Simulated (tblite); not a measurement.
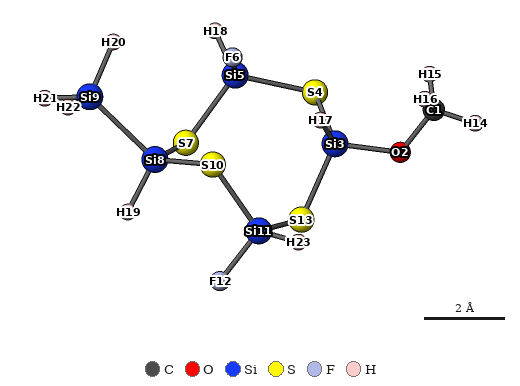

Fig. 1: The input geometry (ball-and-stick view, seen at a tilt; atoms are numbered from 1 in the order of the input). Bond lengths as drawn: C–H 1.09 to 1.11 Å, C–O 1.43 Å, F–Si 1.59 to 1.60 Å, H–Si 1.47 to 1.50 Å, O–Si 1.65 Å, Si–Si 2.34 Å and S–Si 2.11 to 2.13 Å.

**CH₁₀F₂OS₄Si₅: geometry relaxation (part 1 of 2)**

The run: geometry relaxation of CH₁₀F₂OS₄Si₅. Method and program: GFN2-xTB geometry optimisation, gas phase (tblite 0.8.0).

## The input
```
{"job": {"xc": "GFN2-xTB", "basis": "xTB", "kind": "relax"}, "charge": 0, "multiplicity": 1}
C      4.355900     0.112500     1.076100
O      3.604800     0.674000    -0.009400
Si     1.960600     0.555900     0.021000
S      1.238200     1.972100     1.434900
Si    -0.759000     1.256500     1.571500
F     -0.781700    -0.316300     1.817300
S     -1.832500     1.803800    -0.185700
Si    -2.449600    -0.094600    -0.920400
Si    -4.195400    -0.942900     0.380800
S     -0.908500    -1.549700    -1.077900
Si     0.369200    -0.650400    -2.511600
F     -0.479000    -0.383200    -3.838700
S      1.295800     1.152300    -1.896000
H      5.416400     0.254800     0.863500
H      4.120000     0.632700     2.023000
H      4.160800    -0.959600     1.186500
H      1.607400    -0.816600     0.408500
H     -1.418500     1.911200     2.713400
H     -2.994600     0.125400    -2.281700
H     -3.754900    -1.045500     1.804000
H     -5.368500    -0.008200     0.342900
H     -4.636300    -2.276000    -0.101200
H      1.444600    -1.618700    -2.810500
```

The first line tells a small driver script what to run in tblite; the rest is the geometry in Å.

Hardware: 1 CPU thread, shared host.

Launched with:
```bash
OMP_NUM_THREADS=1 python <driver script> task.json out
```

## The program's output
```
step      E/eV     max force
  0   -1163.64479    1.847
  1   -1163.80078    1.152
  2   -1163.87281    0.425
  3   -1163.89391    0.404
  4   -1163.92782    0.322
  5   -1163.94670    0.409
  6   -1163.98030    0.458
  7   -1163.99970    0.312
  8   -1164.01188    0.202
  9   -1164.01782    0.175
 10   -1164.02340    0.161
 11   -1164.02972    0.193
 12   -1164.03653    0.270
 13   -1164.04295    0.257
 14   -1164.04851    0.189
 15   -1164.05376    0.158
 16   -1164.05879    0.170
 17   -1164.06287    0.167
 18   -1164.06622    0.141
 19   -1164.06961    0.153
 20   -1164.07376    0.180
 21   -1164.07869    0.167
 22   -1164.08311    0.147
 23   -1164.08658    0.145
 24   -1164.09012    0.184
 25   -1164.09401    0.188
 26   -1164.09794    0.149
 27   -1164.10146    0.117
 28   -1164.10457    0.136
 29   -1164.10777    0.156
 30   -1164.11131    0.147
 31   -1164.11434    0.114
 32   -1164.11645    0.089
 33   -1164.11829    0.074
 34   -1164.11979    0.096
 35   -1164.12099    0.097
 36   -1164.12216    0.073
 37   -1164.12319    0.068
 38   -1164.12410    0.062
 39   -1164.12500    0.058
 40   -1164.12587    0.065
 41   -1164.12667    0.074
 42   -1164.12739    0.070
 43   -1164.12805    0.056
 44   -1164.12876    0.063
 45   -1164.12961    0.062
 46   -1164.13058    0.077
 47   -1164.13162    0.074
 48   -1164.13255    0.065
 49   -1164.13317    0.044
 50   -1164.13355    0.047
 51   -1164.13383    0.039
 52   -1164.13383    0.039
 53   -1164.13395    0.028
 54   -1164.13426    0.031
 55   -1164.13438    0.034
 56   -1164.13471    0.036
 57   -1164.13487    0.024
 58   -1164.13501    0.024
 59   -1164.13512    0.028
 60   -1164.13526    0.036
 61   -1164.13541    0.042
 62   -1164.13558    0.033
 63   -1164.13577    0.026
 64   -1164.13598    0.030
 65   -1164.13616    0.026
 66   -1164.13632    0.029
 67   -1164.13647    0.030
 68   -1164.13666    0.036
 69   -1164.13689    0.036
 70   -1164.13715    0.044
 71   -1164.13742    0.035
 72   -1164.13771    0.040
 73   -1164.13799    0.045
 74   -1164.13822    0.036
 75   -1164.13838    0.027
 76   -1164.13853    0.032
 77   -1164.13868    0.033
 78   -1164.13885    0.029
 79   -1164.13898    0.036
 80   -1164.13908    0.034
 81   -1164.13917    0.025
 82   -1164.13927    0.024
 83   -1164.13936    0.023
 84   -1164.13941    0.019
 85   -1164.13946    0.016
 86   -1164.13953    0.023
 87   -1164.13960    0.030
 88   -1164.13968    0.030
 89   -1164.13975    0.023
 90   -1164.13981    0.025
 91   -1164.13988    0.019
 92   -1164.13994    0.022
 93   -1164.14000    0.020
 94   -1164.14006    0.017
 95   -1164.14013    0.019
 96   -1164.14022    0.024
 97   -1164.14031    0.029
 98   -1164.14039    0.022
 99   -1164.14046    0.019
100   -1164.14052    0.017
101   -1164.14057    0.027
102   -1164.14062    0.030
103   -1164.14068    0.025
104   -1164.14075    0.024
105   -1164.14083    0.020
106   -1164.14087    0.012
107   -1164.14090    0.008
108   -1164.14091    0.010
109   -1164.14093    0.011
110   -1164.14095    0.014
111   -1164.14099    0.018
112   -1164.14103    0.016
113   -1164.14106    0.012
114   -1164.14109    0.014
115   -1164.14112    0.012
116   -1164.14113    0.009
117   -1164.14114    0.008
118   -1164.14115    0.009
119   -1164.14117    0.011
120   -1164.14118    0.015
121   -1164.14120    0.014
122   -1164.14121    0.008
123   -1164.14122    0.007
124   -1164.14123    0.005
125   -1164.14123    0.007
126   -1164.14124    0.007
127   -1164.14125    0.009
128   -1164.14126    0.011
129   -1164.14127    0.010
130   -1164.14129    0.009
131   -1164.14129    0.006
132   -1164.14130    0.007
133   -1164.14131    0.009
134   -1164.14133    0.011
135   -1164.14135    0.015
136   -1164.14138    0.015
137   -1164.14141    0.013
138   -1164.14144    0.014
139   -1164.14147    0.012
140   -1164.14149    0.009
141   -1164.14150    0.008
142   -1164.14152    0.011
143   -1164.14154    0.011
144   -1164.14156    0.011
145   -1164.14158    0.009
146   -1164.14160    0.008
147   -1164.14161    0.009
148   -1164.14162    0.007
149   -1164.14163    0.008
150   -1164.14164    0.008
151   -1164.14165    0.009
152   -1164.14167    0.009
153   -1164.14169    0.008
154   -1164.14170    0.007
155   -1164.14171    0.006
156   -1164.14171    0.006
157   -1164.14172    0.008
158   -1164.14174    0.012
159   -1164.14177    0.015
160   -1164.14180    0.013
161   -1164.14182    0.012
162   -1164.14184    0.013
163   -1164.14187    0.016
164   -1164.14190    0.016
165   -1164.14194    0.013
166   -1164.14197    0.010
167   -1164.14198    0.010
168   -1164.14200    0.010
169   -1164.14203    0.013
170   -1164.14205    0.013
171   -1164.14207    0.010
172   -1164.14209    0.008
173   -1164.14210    0.010
174   -1164.14212    0.011
175   -1164.14214    0.013
176   -1164.14217    0.011
177   -1164.14220    0.010
178   -1164.14221    0.011
179   -1164.14222    0.008
180   -1164.14224    0.006
181   -1164.14225    0.009
182   -1164.14226    0.012
183   -1164.14228    0.013
184   -1164.14230    0.013
185   -1164.14233    0.012
186   -1164.14234    0.008
187   -1164.14235    0.008
188   -1164.14237    0.009
189   -1164.14239    0.014
190   -1164.14242    0.014
191   -1164.14244    0.009
192   -1164.14245    0.011
193   -1164.14247    0.008
194   -1164.14248    0.009
195   -1164.14249    0.007
196   -1164.14251    0.009
197   -1164.14253    0.011
198   -1164.14255    0.009
199   -1164.14258    0.009
200   -1164.14260    0.011
201   -1164.14262    0.013
202   -1164.14265    0.013
203   -1164.14268    0.010
204   -1164.14270    0.010
205   -1164.14272    0.010
206   -1164.14274    0.016
207   -1164.14277    0.018
208   -1164.14280    0.013
209   -1164.14285    0.013
210   -1164.14287    0.012
211   -1164.14291    0.013
212   -1164.14293    0.008
213   -1164.14294    0.007
214   -1164.14295    0.008
215   -1164.14297    0.011
216   -1164.14299    0.011
217   -1164.14300    0.008
218   -1164.14302    0.007
219   -1164.14303    0.007
220   -1164.14304    0.009
221   -1164.14306    0.009
222   -1164.14308    0.010
223   -1164.14310    0.014
224   -1164.14314    0.018
225   -1164.14317    0.016
226   -1164.14320    0.016
227   -1164.14323    0.014
228   -1164.14325    0.010
229   -1164.14327    0.010
230   -1164.14329    0.011
231   -1164.14333    0.013
232   -1164.14337    0.013
233   -1164.14341    0.012
234   -1164.14344    0.013
235   -1164.14348    0.015
236   -1164.14353    0.016
237   -1164.14358    0.017
238   -1164.14362    0.012
239   -1164.14365    0.009
240   -1164.14367    0.019
241   -1164.14369    0.021
242   -1164.14373    0.019
243   -1164.14381    0.017
244   -1164.14386    0.015
245   -1164.14395    0.017
246   -1164.14401    0.013
247   -1164.14405    0.013
248   -1164.14409    0.014
249   -1164.14414    0.016
250   -1164.14421    0.020
251   -1164.14431    0.020
252   -1164.14442    0.021
253   -1164.14452    0.025
254   -1164.14464    0.021
255   -1164.14469    0.044
256   -1164.14479    0.025
257   -1164.14485    0.019
258   -1164.14496    0.018
259   -1164.14504    0.023
260   -1164.14517    0.033
261   -1164.14531    0.037
262   -1164.14548    0.029
263   -1164.14558    0.038
264   -1164.14563    0.044
265   -1164.14582    0.026
266   -1164.14594    0.022
267   -1164.14612    0.029
268   -1164.14628    0.028
269   -1164.14645    0.025
270   -1164.14657    0.025
271   -1164.14668    0.027
272   -1164.14680    0.030
273   -1164.14695    0.033
274   -1164.14716    0.026
275   -1164.14730    0.028
276   -1164.14748    0.031
277   -1164.14767    0.027
278   -1164.14781    0.031
279   -1164.14790    0.023
280   -1164.14799    0.018
281   -1164.14809    0.019
282   -1164.14822    0.022
283   -1164.14831    0.020
284   -1164.14844    0.024
285   -1164.14855    0.025
286   -1164.14866    0.020
287   -1164.14875    0.020
288   -1164.14883    0.027
289   -1164.14891    0.029
290   -1164.14900    0.024
291   -1164.14909    0.017
292   -1164.14914    0.014
293   -1164.14919    0.019
294   -1164.14925    0.017
295   -1164.14932    0.017
296   -1164.14937    0.017
297   -1164.14942    0.017
298   -1164.14946    0.016
299   -1164.14950    0.015
300   -1164.14955    0.017
301   -1164.14961    0.016
302   -1164.14966    0.012
303   -1164.14969    0.014
304   -1164.14970    0.010
305   -1164.14972    0.009
306   -1164.14976    0.012
307   -1164.14978    0.011
308   -1164.14980    0.012
309   -1164.14982    0.012
310   -1164.14985    0.010
311   -1164.14987    0.008
312   -1164.14988    0.007
313   -1164.14989    0.007
314   -1164.14990    0.007
315   -1164.14991    0.006
316   -1164.14992    0.008
317   -1164.14993    0.006
318   -1164.14994    0.005
319   -1164.14994    0.006
320   -1164.14995    0.009
321   -1164.14996    0.010
322   -1164.14997    0.007
323   -1164.14998    0.006
324   -1164.14999    0.006
325   -1164.15000    0.008
326   -1164.15001    0.008
327   -1164.15002    0.007
328   -1164.15003    0.007
329   -1164.15004    0.010
330   -1164.15006    0.013
331   -1164.15009    0.013
332   -1164.15011    0.012
333   -1164.15013    0.009
334   -1164.15015    0.011
335   -1164.15016    0.014
336   -1164.15017    0.010
337   -1164.15019    0.008
338   -1164.15019    0.010
339   -1164.15020    0.010
340   -1164.15021    0.008
341   -1164.15022    0.005
342   -1164.15023    0.004
```

## Trajectory as extended XYZ (Å, eV, eV/Å), 12 frames, from step=0 to step=342
```
23
Properties=species:S:1:pos:R:3:forces:R:3 step=0 energy=-1163.64479
C     4.3559    0.1125    1.0761   -0.1050   0.5070  -0.1600
O     3.6048    0.6740   -0.0094   -0.6470  -0.7070   0.7950
Si    1.9606    0.5559    0.0210    1.4760  -0.3110   0.2290
S     1.2382    1.9721    1.4349    0.0450   0.0200   0.4160
Si   -0.7590    1.2565    1.5715   -0.5560   1.1960   0.5430
F    -0.7817   -0.3163    1.8173   -0.0060  -0.3820   0.1340
S    -1.8325    1.8038   -0.1857    0.1800   0.4100   0.0610
Si   -2.4496   -0.0946   -0.9204   -1.7450  -0.3900  -0.4610
Si   -4.1954   -0.9429    0.3808   -0.1370  -0.0100   0.3420
S    -0.9085   -1.5497   -1.0779    0.4080  -0.4830  -0.1010
Si    0.3692   -0.6504   -2.5116    0.8660  -0.7020  -0.3170
F    -0.4790   -0.3832   -3.8387    0.0160   0.0960   0.0100
S     1.2958    1.1523   -1.8960   -0.0650   0.2840  -0.3850
H     5.4164    0.2548    0.8635   -0.1230   0.0630  -0.1340
H     4.1200    0.6327    2.0230   -0.0300  -0.2280  -0.4610
H     4.1608   -0.9596    1.1865   -0.1000   0.2480  -0.0650
H     1.6074   -0.8166    0.4085   -0.0350   0.3010  -0.1150
H    -1.4185    1.9112    2.7134    0.3590  -0.3860  -0.4340
H    -2.9946    0.1254   -2.2817    0.4530   0.1910   0.3020
H    -3.7549   -1.0455    1.8040   -0.2310  -0.0200  -0.4030
H    -5.3685   -0.0082    0.3429    0.4890  -0.3860  -0.0050
H    -4.6363   -2.2760   -0.1012    0.1120   0.3830   0.1560
H     1.4446   -1.6187   -2.8105   -0.6230   0.3080   0.0530
23
Properties=species:S:1:pos:R:3:forces:R:3 step=31 energy=-1164.11434
C     4.4714    0.1820    1.0712   -0.0120   0.0020  -0.0160
O     3.5339    0.4094    0.0592   -0.0200   0.0190  -0.0800
Si    1.9347    0.3854    0.1297    0.0070  -0.0150  -0.0120
S     1.2478    1.7810    1.6146    0.0770  -0.0350  -0.0210
Si   -0.8576    1.4110    1.6365   -0.0120   0.0130   0.0410
F    -1.0790   -0.1491    1.9823    0.0050  -0.0590  -0.0030
S    -1.8591    1.8079   -0.1846    0.0100   0.0720  -0.0470
Si   -2.6026   -0.0929   -0.9968    0.0150   0.0070  -0.0530
Si   -4.1915   -1.0259    0.4159   -0.0280  -0.0010   0.0080
S    -1.0135   -1.5564   -1.2875   -0.0540  -0.0220   0.0250
Si    0.4249   -0.7132   -2.6211    0.0350  -0.0280   0.0110
F    -0.2981   -0.2050   -3.9562   -0.0590  -0.0060   0.0140
S     1.4329    0.9953   -1.8707    0.0150   0.0310   0.1090
H     5.4514    0.4473    0.6810    0.0410   0.0430  -0.0260
H     4.2465    0.7895    1.9470   -0.0240   0.0030   0.0310
H     4.4653   -0.8722    1.3449    0.0000  -0.0470   0.0810
H     1.3882   -0.9169    0.4766    0.0230   0.0150  -0.0360
H    -1.3961    2.1356    2.7534   -0.0220   0.0410   0.0090
H    -2.8797    0.4154   -2.3334   -0.0390  -0.0150  -0.0190
H    -3.6971   -1.1381    1.7906   -0.0440   0.0020  -0.0170
H    -5.3593   -0.1384    0.3900    0.0210   0.0020   0.0440
H    -4.6350   -2.3401   -0.0459    0.0460  -0.0170  -0.0240
H     1.2670   -1.8223   -2.9866    0.0190  -0.0040  -0.0180
23
Properties=species:S:1:pos:R:3:forces:R:3 step=62 energy=-1164.13558
C     4.4900    0.2163    1.0845   -0.0190   0.0110   0.0000
O     3.5546    0.3312    0.0495   -0.0040  -0.0050  -0.0070
Si    1.9559    0.2942    0.1347   -0.0010   0.0020  -0.0100
S     1.2878    1.6532    1.6610    0.0310  -0.0090  -0.0070
Si   -0.8400    1.4230    1.6228    0.0000  -0.0090   0.0060
F    -1.1498   -0.1189    1.9854   -0.0060  -0.0150   0.0070
S    -1.7920    1.8404   -0.2254   -0.0190   0.0090  -0.0170
Si   -2.6145   -0.0437   -1.0031   -0.0050  -0.0130   0.0000
Si   -4.1818   -1.0262    0.4040   -0.0140   0.0070   0.0050
S    -1.0635   -1.5535   -1.2821   -0.0100  -0.0010   0.0130
Si    0.3857   -0.7151   -2.6041    0.0000  -0.0080  -0.0050
F    -0.3741   -0.1815   -3.9094   -0.0070   0.0100   0.0040
S     1.4166    0.9714   -1.8284    0.0100  -0.0140   0.0070
H     5.4584    0.5186    0.6875   -0.0080  -0.0110   0.0170
H     4.2128    0.8615    1.9184    0.0060   0.0100   0.0140
H     4.5368   -0.8169    1.4329    0.0140   0.0110  -0.0060
H     1.4223   -1.0217    0.4453    0.0130   0.0120  -0.0120
H    -1.3656    2.2149    2.7012    0.0040   0.0050  -0.0020
H    -2.9245    0.4441   -2.3414    0.0050   0.0020   0.0110
H    -3.7074   -1.1745    1.7812   -0.0090  -0.0070  -0.0160
H    -5.3750   -0.1738    0.4241    0.0090  -0.0050  -0.0010
H    -4.5605   -2.3393   -0.1195    0.0070   0.0170   0.0060
H     1.2231   -1.8142   -3.0089    0.0030  -0.0010  -0.0080
```

Time and hardware: the GFN2-xTB geometry optimisation behind this (23 atoms in its input) took 25 s of wall time on one thread of Intel Xeon Platinum 8488C. The machine was shared with other jobs.
